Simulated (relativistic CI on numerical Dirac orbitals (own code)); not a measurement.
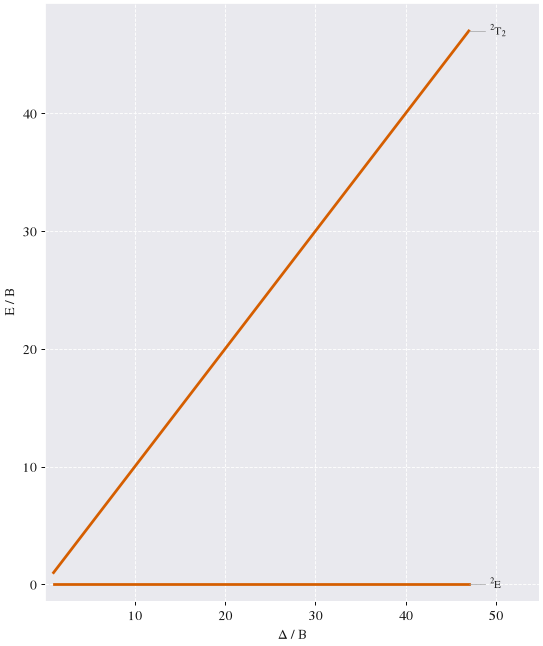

Energies of the terms of d⁹ in an octahedral field as Δ is swept, with B = 320 cm⁻¹, C = 1,560 cm⁻¹. Parametric ligand-field model of a d shell (Racah B and C, crystal field, no spin-orbit coupling), computed by exact diagonalisation. Parity subscripts are left off.

> Where does the ground state change, and which bands are spin-allowed?

The ground term is ²E over the whole range. At Δ/B = 29.0 the lowest spin-allowed transitions from ²E go to ²T₂ at 9,280 cm⁻¹ (1080 nm).
